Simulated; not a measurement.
# Scatterers in a linear Zn chain, part 4 of 5

Wanted: T(E), conductance and thermopower of the chain with each of a few defects.

DFT PBE, plane waves, PAW; relaxation of a chain's period (the session's first sound run).

So far, conductance of the junction (G₀): step 5 (transmission between the leads, 18 atoms, defect CCCC set …) 2.7e-4. Also conductance of the lead as this run defines it (G₀): step 3 (bands of the perfect wire) 0.208.

**7. Relaxation of the scattering region, 14 atoms, spin collinear, defect one Zn replaced by Pd**

This step: DFT PBE, plane waves, PAW; relaxation of a junction in a chain, ends held.

System of this step: linear Zn chain, one Zn replaced by Pd. The cell holds 14 atoms: 13 Zn and 1 Pd. Its edges and angles: a = 7.500 Å, b = 7.500 Å, c = 36.267 Å, α = 90.0°, β = 90.0°, γ = 90.0°. Regions: held atoms, 8 atoms (8 Zn); free atoms, 6 atoms (5 Zn and 1 Pd). Vacuum lies along a and b. The structure's axis is c.

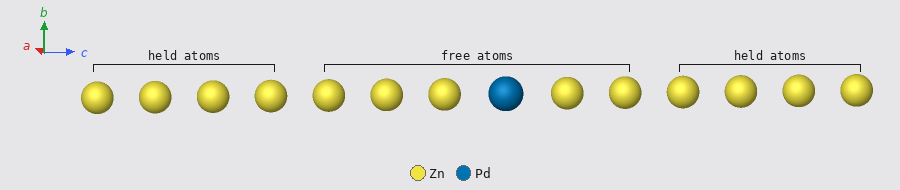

The cell of this step (zinc yellow, palladium blue).

6 atoms at the defect are free to relax, while 8 stay where the perfect chain has them, so that the ends still repeat as a lead.

The input, input.yaml:

```yaml
crystal:
  lattice:
    - [7.5, 0.0, 0.0]
    - [0.0, 7.5, 0.0]
    - [0.0, 0.0, 36.2673470535]
  atoms:
    - { symbol: Zn, position: [0.5, 0.5, 0.0] }
    - { symbol: Zn, position: [0.5, 0.5, 0.070825904] }
    - { symbol: Zn, position: [0.5, 0.5, 0.141651808] }
    - { symbol: Zn, position: [0.5, 0.5, 0.212477712] }
    - { symbol: Zn, position: [0.5, 0.5, 0.283303617] }
    - { symbol: Zn, position: [0.5, 0.5, 0.354129521] }
    - { symbol: Zn, position: [0.5, 0.5, 0.424955425] }
    - { symbol: Pd, position: [0.5, 0.5, 0.5], spin: 0.6 }
    - { symbol: Zn, position: [0.5, 0.5, 0.575044575] }
    - { symbol: Zn, position: [0.5, 0.5, 0.645870479] }
    - { symbol: Zn, position: [0.5, 0.5, 0.716696383] }
    - { symbol: Zn, position: [0.5, 0.5, 0.787522288] }
    - { symbol: Zn, position: [0.5, 0.5, 0.858348192] }
    - { symbol: Zn, position: [0.5, 0.5, 0.929174096] }
magnetization:
  spin_polarized: true
kpoints:
  mp_grid: { grid: [1, 1, 2] }
scf:
  occupations: { method: fermi_dirac, width: 0.05 }
hamiltonian:
  xc: pbe
relax:
  constraints: [{ sites: [0, 1, 2, 3, 10, 11, 12, 13] }]
  f_tol: 0.03
  max_steps: 40
```

Command:

```
$ dft run input.yaml --threads 4 --pin off --max-ram 8192MiB --backend cpu --events-out ev --progress --plain --runs-dir out
```

Numbers of over 12 decimals in the logs are rounded to 6 here.

The log of the run:

```text
Warning: crystal.symmetry: narrowed to the stabiliser of the relax constraints — unitary ops 16 → 8; lowered at sites 4, 10 (the operations that carried what is held of a site onto what its image site leaves free; the constrained walk keeps no symmetry that its constraints do not admit)
[...]
Crystal: 14 atoms, lattice volume = 2040.038 Å³
Basis set: ecut = 420 eV, 39985 PW (Γ), exchange–correlation on 108×108×486 points (8 copies of the dense FFT grid, shifted against one another)
Bands: 105, of which v1, the nominal top of the filled ones, is band 87 counted from 1 (86 counted from 0)
Symmetry: 8 space group operations
k-points: 2
[...]
Starting moments: Σ|m| = 0.6 μB on 1 of 14 sites
[...]
SCF iter   1: F=—  HF=-50107.231497 eV  |F-HF|=—  |Δ(HF+E_count)|=         —  Δρ=7.10e-3 (↑7.10e-3 ↓5.26e-3)  dr2=9.71e0  dr2_m=1.91e-1  M=0.065 μB ∫|m|=0.153 μB  β_m=0.30  ethr=3.10e-3  ⟨swp⟩=15.5  Hψ=2106  notcnv=0
[...]
SCF iter  18: F=-50105.966898 eV  HF=-50105.966898 eV  |F-HF|=5.67e-8  |Δ(HF+E_count)|=   2.33e-7  Δρ=1.60e-6 (↑1.60e-6 ↓1.39e-6)  dr2=1.15e-7  dr2_m=3.40e-8  M=0.003 μB ∫|m|=0.003 μB  ethr=7.03e-10  ⟨swp⟩=3.0  Hψ=1099  notcnv=0
[...]
SCF 1 converged in 18 iterations: F = -50105.966898 eV  dr2 = 1.15e-7
[...]
relax step   1: F+E_penalty+E_count = -50105.96689755 eV  Δ(F+E_penalty+E_count) = +0.000e0 eV  max|allowed force component| = 1.170e0 eV/Å  Δτ_max = 0.0000 Å  (18 SCF iters, dr2 threshold 2.25e-5 eV, accepted)
[...]
Starting moments: Σ|m| = 0.6 μB on 1 of 14 sites; this step starts from the density that it was given
[...]
SCF iter   1: F=—  HF=-50106.332778 eV  |F-HF|=—  |Δ(HF+E_count)|=         —  Δρ=7.91e-4 (↑7.90e-4 ↓7.91e-4)  dr2=8.18e-2  dr2_m=1.24e-4  M=0.002 μB ∫|m|=0.004 μB  β_m=0.30  ethr=4.53e-5  ⟨swp⟩=2.0  Hψ=1657  notcnv=0  defer=2
[...]
spin=Collinear: Resta preconditioning applied to the charge; magnetization (m = ρ↑ − ρ↓) channel mixes plain (no charge-response kernel on spin).
SCF iter   2: F=—  HF=-50106.350656 eV  |F-HF|=—  |Δ(HF+E_count)|=   1.79e-2  Δρ=8.71e-4 (↑8.71e-4 ↓8.70e-4)  dr2=1.17e0  dr2_m=6.51e-5  M=0.003 μB ∫|m|=0.005 μB  β_m=0.10  ethr=4.53e-5  ⟨swp⟩=2.8  Hψ=513  notcnv=0  defer=2  recentre
[...]
SCF iter   9: F=-50106.322873 eV  HF=-50106.322885 eV  |F-HF|=1.19e-5  |Δ(HF+E_count)|=   1.91e-5  Δρ=7.56e-6 (↑7.52e-6 ↓7.56e-6)  dr2=1.64e-5  dr2_m=5.91e-9  M=0.000 μB ∫|m|=0.001 μB  ethr=4.92e-8  ⟨swp⟩=2.5  Hψ=1184  notcnv=0
[...]
SCF 2 converged in 9 iterations: F = -50106.322873 eV  dr2 = 1.64e-5
relax step   2: F+E_penalty+E_count = -50106.32287305 eV  Δ(F+E_penalty+E_count) = -3.560e-1 eV  max|allowed force component| = 6.101e-1 eV/Å  Δτ_max = 0.1978 Å  (9 SCF iters, dr2 threshold 8.56e-5 eV, accepted)
SCF iter   1: F=—  HF=-50106.403544 eV  |F-HF|=—  |Δ(HF+E_count)|=         —  Δρ=7.71e-4 (↑7.68e-4 ↓7.71e-4)  dr2=5.38e-2  dr2_m=3.36e-4  M=0.000 μB ∫|m|=0.006 μB  β_m=0.30  ethr=4.31e-4  ⟨swp⟩=6.0  Hψ=1363  notcnv=0  defer=2
[...]
SCF iter  11: F=-50106.395061 eV  HF=-50106.395061 eV  |F-HF|=2.88e-7  |Δ(HF+E_count)|=   7.19e-7  Δρ=1.80e-6 (↑1.80e-6 ↓1.71e-6)  dr2=2.39e-7  dr2_m=4.73e-9  M=0.000 μB ∫|m|=0.001 μB  ethr=1.34e-8  ⟨swp⟩=3.0  Hψ=905  notcnv=0
[...]
SCF 3 converged in 11 iterations: F = -50106.395061 eV  dr2 = 2.39e-7
relax step   3: F+E_penalty+E_count = -50106.39506131 eV  Δ(F+E_penalty+E_count) = -7.219e-2 eV  max|allowed force component| = 4.114e-1 eV/Å  Δτ_max = 0.1912 Å  (11 SCF iters, dr2 threshold 2.33e-5 eV, accepted)
[...]
relax step   4: F+E_penalty+E_count = -50106.41466168 eV  Δ(F+E_penalty+E_count) = -1.960e-2 eV  max|allowed force component| = 2.731e-2 eV/Å  Δτ_max = 0.0707 Å  (9 SCF iters, dr2 threshold 4.60e-5 eV, accepted)
[...]
SCF iter  10: F=-50106.414662 eV  HF=-50106.414662 eV  |F-HF|=1.89e-10  |Δ(HF+E_count)|=   2.07e-9  Δρ=5.95e-8 (↑5.95e-8 ↓5.76e-8)  dr2=2.85e-10  dr2_m=2.95e-11  M=0.000 μB ∫|m|=0.000 μB  ethr=1.00e-12  ⟨swp⟩=1.0  Hψ=1192  notcnv=0
[...]
SCF 5 converged in 10 iterations: F = -50106.414662 eV  dr2 = 2.85e-10
relax step   5: F+E_penalty+E_count = -50106.41466219 eV  Δ(F+E_penalty+E_count) = -5.065e-7 eV  max|allowed force component| = 2.734e-2 eV/Å  Δτ_max = 0.0000 Å  (10 SCF iters, accepted)
SCF converged after 10 iterations
Magnetization: 0.0000 μB (87.0000 up, 87.0000 down)
Absolute magnetization: 0.0001 μB (∫|ρ↑−ρ↓|, with the PAW one-centre terms)
[...]
Per-site moments (μB) at R_I (Å): [(-2.1598836056768255e-8, 1.059575), (-3.2694633310751165e-7, 1.059575), (-6.37318888924997e-7, 1.059575), (-9.395704614064162e-7, 1.059575), (-1.1525372950941393e-6, 1.112363), (-1.1824789925268587e-6, 1.097752), (-5.875144565813933e-7, 0.998557), (3.4915410761267317e-7, 0.998557), (7.394675447048041e-7, 0.999066), (1.4592702596165305e-6, 1.100254), (1.2429224582496483e-6, 1.059575), (9.073852465246081e-7, 1.059575), (5.846665229554176e-7, 1.059575), (2.8185375215101206e-7, 1.059575)]
Free energy (F): -50106.414662 eV
[...]
Internal energy: -50106.326626 eV  (E = F + TS)
E sigma→0 (E₀):  -50106.370644 eV
Entropy (-TS):   -0.088036 eV (-6.288 meV/atom)
Fermi energy:    -1.302942 eV
[...]
--- Forces (eV/Å), atoms counted from 1 ---
  atom   1  Zn    -0.00000000     0.00000000    -0.00875739
  atom   2  Zn     0.00000000     0.00000000    -0.03667776
  atom   3  Zn     0.00000000     0.00000000    -0.05312890
  atom   4  Zn    -0.00000000     0.00000000     0.27676633
  atom   5  Zn     0.00000000     0.00000000     0.00851214
  atom   6  Zn     0.00000000     0.00000000     0.02734056
  atom   7  Zn     0.00000000     0.00000000     0.01711559
  atom   8  Pd     0.00000000     0.00000000     0.01091818
  atom   9  Zn     0.00000000     0.00000000    -0.00420386
  atom  10  Zn     0.00000000     0.00000000    -0.01653633
  atom  11  Zn     0.00000000     0.00000000    -0.33146086
  atom  12  Zn     0.00000000     0.00000000     0.04729048
  atom  13  Zn     0.00000000     0.00000000     0.04292973
  atom  14  Zn     0.00000000     0.00000000     0.01989264
  max |Σ_I F_I| component: 5.36e-7 eV/Å
--- Relaxed structure (5 steps of the walk, 5 accepted, 0 SCFs on fresh bases) ---
  F+E_penalty+E_count = -50106.41466219 eV   max|allowed force component| = 2.734e-2 eV/Å
  atoms:
    - { symbol: Zn, position: [0.5, 0.5, 0.0] }
    - { symbol: Zn, position: [0.5, 0.5, 0.070825904] }
    - { symbol: Zn, position: [0.5, 0.5, 0.141651808] }
    - { symbol: Zn, position: [0.5, 0.5, 0.212477712] }
    - { symbol: Zn, position: [0.5, 0.5, 0.286832] }
    - { symbol: Zn, position: [0.5, 0.5, 0.361463] }
    - { symbol: Zn, position: [0.5, 0.5, 0.434840] }
    - { symbol: Pd, position: [0.5, 0.5, 0.501587] }
    - { symbol: Zn, position: [0.5, 0.5, 0.568369] }
    - { symbol: Zn, position: [0.5, 0.5, 0.641914] }
    - { symbol: Zn, position: [0.5, 0.5, 0.716696383] }
    - { symbol: Zn, position: [0.5, 0.5, 0.787522288] }
    - { symbol: Zn, position: [0.5, 0.5, 0.858348192] }
    - { symbol: Zn, position: [0.5, 0.5, 0.929174] }
```

It took 85 s on 4 threads of Arm Neoverse V2, shared host; peak memory 3.9 GiB.

Relaxation path:

| step | energy less that of the first step (eV) | largest force component (eV/Å) |
| --- | --- | --- |
| 1 | 0.0000 | 1.1702 |
| 2 | -0.3560 | 0.6101 |
| 3 | -0.4282 | 0.4114 |
| 4 | -0.4478 | 0.0273 |
| 5 | -0.4478 | 0.0273 |

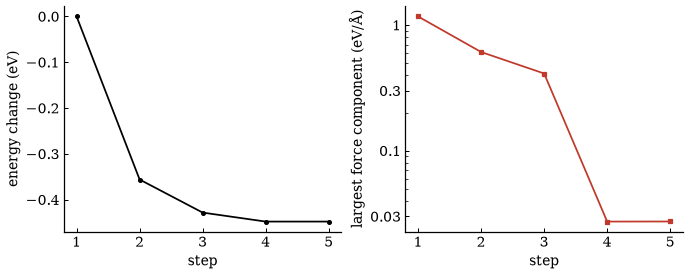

Energy and largest force along the relaxation.

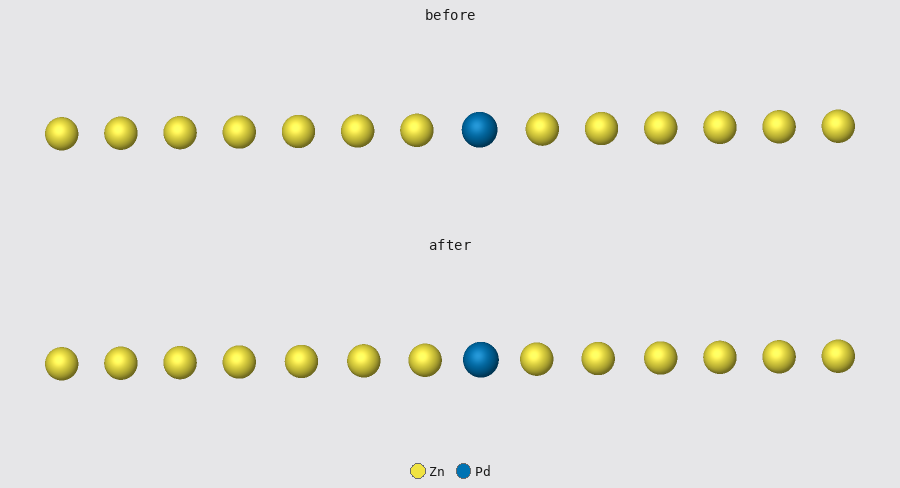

Before and after, at one scale.

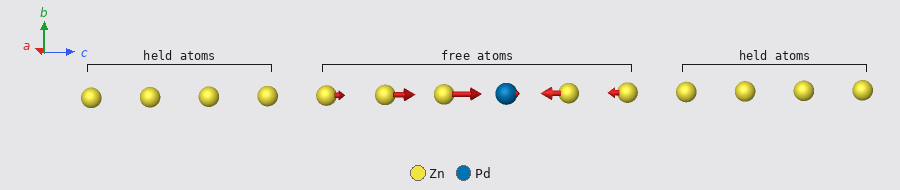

Displacements in the relaxation, exaggerated; the longest in the cell stands for 0.36 Å.

The atoms that moved most (Å):

| atom | dx | dy | dz | length |
| --- | --- | --- | --- | --- |
| Zn7 | 0.000 | 0.000 | 0.358 | 0.358 |
| Zn6 | 0.000 | 0.000 | 0.266 | 0.266 |
| Zn9 | 0.000 | 0.000 | -0.242 | 0.242 |
| Zn10 | 0.000 | 0.000 | -0.144 | 0.144 |
| Zn5 | 0.000 | 0.000 | 0.128 | 0.128 |
| Pd8 | 0.000 | 0.000 | 0.058 | 0.058 |

Final coordinates:

```cif
data_structure
_symmetry_space_group_name_H-M 'P 1'
_symmetry_Int_Tables_number 1
_cell_length_a 7.5000
_cell_length_b 7.5000
_cell_length_c 36.2673
_cell_angle_alpha 90.000
_cell_angle_beta 90.000
_cell_angle_gamma 90.000
_cell_volume 2040.04
loop_
_atom_site_label
_atom_site_type_symbol
_atom_site_fract_x
_atom_site_fract_y
_atom_site_fract_z
_atom_site_occupancy
Zn1 Zn 0.50000 0.50000 0.00000 1
Zn2 Zn 0.50000 0.50000 0.07083 1
Zn3 Zn 0.50000 0.50000 0.14165 1
Zn4 Zn 0.50000 0.50000 0.21248 1
Zn5 Zn 0.50000 0.50000 0.28683 1
Zn6 Zn 0.50000 0.50000 0.36146 1
Zn7 Zn 0.50000 0.50000 0.43484 1
Pd8 Pd 0.50000 0.50000 0.50159 1
Zn9 Zn 0.50000 0.50000 0.56837 1
Zn10 Zn 0.50000 0.50000 0.64191 1
Zn11 Zn 0.50000 0.50000 0.71670 1
Zn12 Zn 0.50000 0.50000 0.78752 1
Zn13 Zn 0.50000 0.50000 0.85835 1
Zn14 Zn 0.50000 0.50000 0.92917 1
```

This step gave:

```yaml
energy_at_zero_smearing: -50106.3706 eV
```

The largest force component on a free atom ends at 0.027 eV/Å, under the limit of 0.03. Pd ends nearest to Zn at 2.42 Å and Zn at 2.42 Å.

**8. The open system, 14 atoms, defect one Zn replaced by Pd**

This step: DFT PBE, plane waves, PAW; transmission of a junction in a chain.

The transmission is computed for this geometry in the same way.

The input, input.yaml:

```yaml
crystal:
  lattice:
    - [7.5, 0.0, 0.0]
    - [0.0, 7.5, 0.0]
    - [0.0, 0.0, 36.2673470535]
  atoms:
    - { symbol: Zn, position: [0.5, 0.5, 0.0] }
    - { symbol: Zn, position: [0.5, 0.5, 0.070825904] }
    - { symbol: Zn, position: [0.5, 0.5, 0.141651808] }
    - { symbol: Zn, position: [0.5, 0.5, 0.212477712] }
    - { symbol: Zn, position: [0.5, 0.5, 0.2868321258] }
    - { symbol: Zn, position: [0.5, 0.5, 0.3614625425] }
    - { symbol: Zn, position: [0.5, 0.5, 0.4348402983] }
    - { symbol: Pd, position: [0.5, 0.5, 0.5015874905] }
    - { symbol: Zn, position: [0.5, 0.5, 0.5683687144] }
    - { symbol: Zn, position: [0.5, 0.5, 0.6419137002] }
    - { symbol: Zn, position: [0.5, 0.5, 0.716696383] }
    - { symbol: Zn, position: [0.5, 0.5, 0.787522288] }
    - { symbol: Zn, position: [0.5, 0.5, 0.858348192] }
    - { symbol: Zn, position: [0.5, 0.5, 0.929174096] }
kpoints:
  mp_grid: { grid: [1, 1, 4] }
scf:
  occupations: { method: fermi_dirac, width: 0.05 }
hamiltonian:
  xc: pbe
output:
  transmission:
    e_range: [-2, 2]
    de: 0.035
    kmesh: [1, 1]
    reduced_basis: true
    leads: [[13, 0]]
  dos: { projected: true, e_range: [-4, 3] }
  write_potential: true
  write_density: true
  volumetric_format: npy
```

The log of the run:

```text
[...]
Crystal: 14 atoms, lattice volume = 2040.038 Å³
Basis set: ecut = 420 eV, 39985 PW (Γ)
Bands: 105, of which v1, the nominal top of the filled ones, is band 87 counted from 1 (86 counted from 0)
Symmetry: 8 space group operations
[...]
k-points: 3 of 4 (time reversal used)
[...]
SCF iter   1: F=—  HF=-50106.872527 eV  |F-HF|=—  |Δ(HF+E_count)|=         —  Δρ=3.57e-3  dr2=4.09e0  ethr=1.77e-3  ⟨swp⟩=16.0  Hψ=1621  notcnv=0
[...]
SCF iter  12: F=-50106.439050 eV  HF=-50106.439050 eV  |F-HF|=3.50e-8  |Δ(HF+E_count)|=   1.42e-7  Δρ=7.87e-7  dr2=4.48e-8  ethr=5.75e-11  ⟨swp⟩=12.3  Hψ=1084  notcnv=0
SCF 1 converged in 12 iterations: F = -50106.439050 eV  dr2 = 4.48e-8
[...]
transmission: 46 of 276 steps passed
transmission: 92 of 276 steps passed
[...]
transmission: 276 of 276 steps passed
[...]
Second SCF, for the conductance: iteration 1, dr2 9.609e-2 eV
Second SCF, for the conductance: iteration 2, dr2 1.425e-2 eV
Second SCF, for the conductance: iteration 3, dr2 4.839e-3 eV
Second SCF, for the conductance: iteration 4, dr2 8.217e-4 eV
Second SCF, for the conductance: iteration 5, dr2 8.407e-5 eV
Second SCF, for the conductance: iteration 6, dr2 2.803e-5 eV
Second SCF, for the conductance: iteration 7, dr2 1.228e-6 eV
Second SCF, for the conductance: iteration 8, dr2 6.850e-7 eV
Second SCF, for the conductance: iteration 9, dr2 1.834e-7 eV
Second SCF, for the conductance: iteration 10, dr2 5.073e-8 eV
transmission: 46 of 276 steps passed
transmission: 92 of 276 steps passed
[...]
transmission: 276 of 276 steps passed
SCF converged after 12 iterations
Free energy (F): -50106.439050 eV
[...]
Internal energy: -50106.364223 eV  (E = F + TS)
E sigma→0 (E₀):  -50106.401636 eV
Entropy (-TS):   -0.074827 eV (-5.345 meV/atom)
Fermi energy:    -1.310541 eV
[...]
--- Band table (eV) ---
  k-point 0: bands = [... 83 lower, -2.2782, -1.8145, -1.8079, -1.4821, -1.1573, -1.1573, -0.9510, -0.9510, ... 14 higher]
  k-point 1: bands = [... 83 lower, -2.0172, -1.8145, -1.8079, -1.4483, -1.1572, -1.1572, -0.9818, -0.9515, ... 14 higher]
  k-point 2: bands = [... 83 lower, -1.8950, -1.8145, -1.8079, -1.3555, -1.1852, -1.1571, -1.1571, -0.9521, ... 14 higher]
--- Transmission ---
  basis      : 497 plane waves across, 46 finite elements along
  points     : 1, standing for a mesh of 1 x 1
  filling    : by the input's occupations and mesh, since a second SCF (10 iterations) under fermi_dirac of width 0.025852 eV on a mesh of 1 x 1 x 10 was given up (it leaves the leads farther from neutral, as where the junction pins its level). The conductance of leads with a gap can be off by orders of magnitude
[...]
filled         : 39.4 meV over the level at which it is neutral
    channels       : 0.000000e0 a spin
[...]
slowest decay  : 0.0238 /Å at (0.0000, 0.0000)
  junction   : crystal 0 to crystal 0, -0.59 to 33.11 Å
    transmission   : 0.000000e0 a spin
[...]
conductance    : 1.7449e10 S/m² at 300 K (1.7655e10 on every other energy)
[...]
resistance     : 5.7231e1 Ω µm² beyond half of each lead's own
```

The job ended after 2.4 min (4 threads; peak memory 4.3 GiB; 9 min of CPU time).

Numbers from this step:

- energy at zero smearing: -50106.4016 eV
- transmission at the energy nearest the Fermi level, one spin: 0
- channels at the energy nearest the Fermi level, one spin: 0
- step of the lead's Hamiltonian: 17.8 meV
- slowest decay in the lead at the energy nearest the Fermi level: 0.0238 Å⁻¹
- conductance of the junction: 1.27e-4 G₀

Transmission, one spin against energy, zero at the Fermi level:

| energy (eV) | transmission, one spin |
| --- | --- |
| -2.000 | 0.996 |
| -1.510 | 0.980 |
| -0.985 | 0.993 |
| -0.495 | 0.263 |
| -0.005 | 0 |
| 0.485 | 2.8e-4 |
| 1.010 | 0.429 |
| 1.500 | 0.908 |

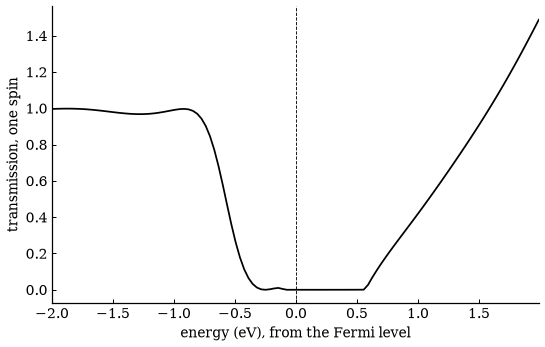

Transmission, one spin, plotted against energy.

Table of open channels of the lead, one spin by energy, zero at the Fermi level:

| energy (eV) | open channels of the lead, one spin |
| --- | --- |
| -2.000 | 1 |
| -1.510 | 1 |
| -0.985 | 1 |
| -0.495 | 1 |
| -0.005 | 0 |
| 0.485 | 2 |
| 1.010 | 3 |
| 1.500 | 3 |

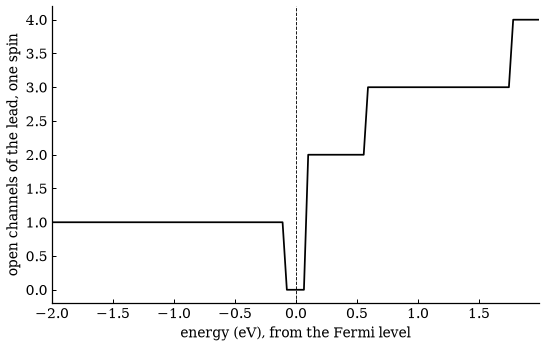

Open channels of the lead, one spin, plotted against energy.

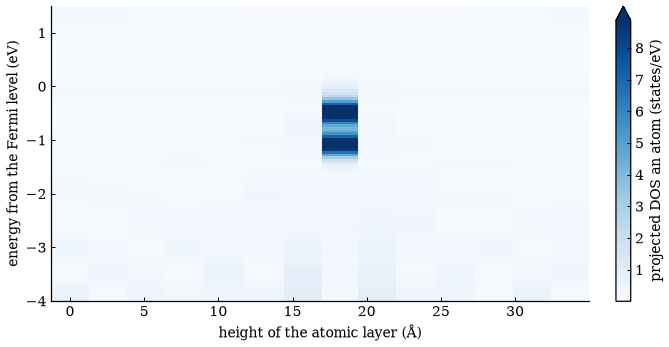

Projected DOS an atom over height of the atomic layer and energy from the Fermi level. Layers: Zn Zn Zn Zn Zn Zn Zn Pd Zn Zn Zn Zn Zn Zn (hydrogen named only where alone); broadened by a Gaussian of 0.15 eV, since few k-points sample the long cell.

The conductance is 1.3e-4 G₀, with 0 channels a spin open in the lead; the transmission at the nearest energy alone would give 0 G₀, so T(E) varies within the thermal window. The lead's Hamiltonian steps by 17.8 meV, which the program lets pass, though it counts in the error estimate. The largest term of the program's error estimate is 335 %.

(Continued in part 5 of 5.)

[Logs are printed without paths, hosts, clocks, repeated set-up lines and the standing remarks that a program may print on its own settings, such as how far it seeks lower states.]

[Hosts, paths, dates, database ids (printed as entryN), source tags and the programs' standing remarks are cut or masked in the printed files.]
